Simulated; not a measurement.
# Structure: Puckered GeS bilayer

Puckered GeS bilayer; a = 4.295 Å and b = 3.693 Å in the plane. Cell and atoms were relaxed with PBE with D3(BJ) dispersion.

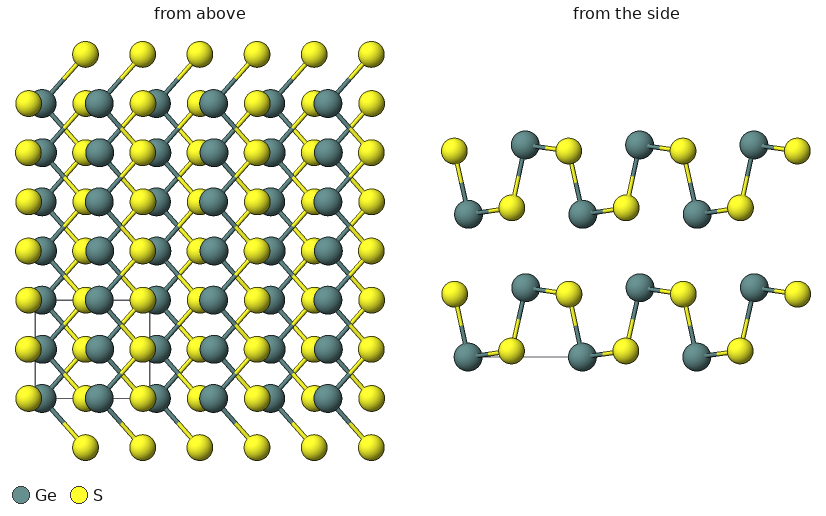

Two layers lie on one another. The gap between them, from the highest nuclei of one to the lowest of the next, measures 2.76 Å, and no bonds cross it. The closest atoms on its two sides are 3.50 Å apart. Each Ge has three S neighbours, 2.41–2.47 Å away.

Run time: 58 s on 4 threads of AMD EPYC 9R45 (Zen 5), shared host (cell relaxation, PBE-D3(BJ), GeS, 8 atoms, k-mesh 8×8×1, cutoff 420 eV).
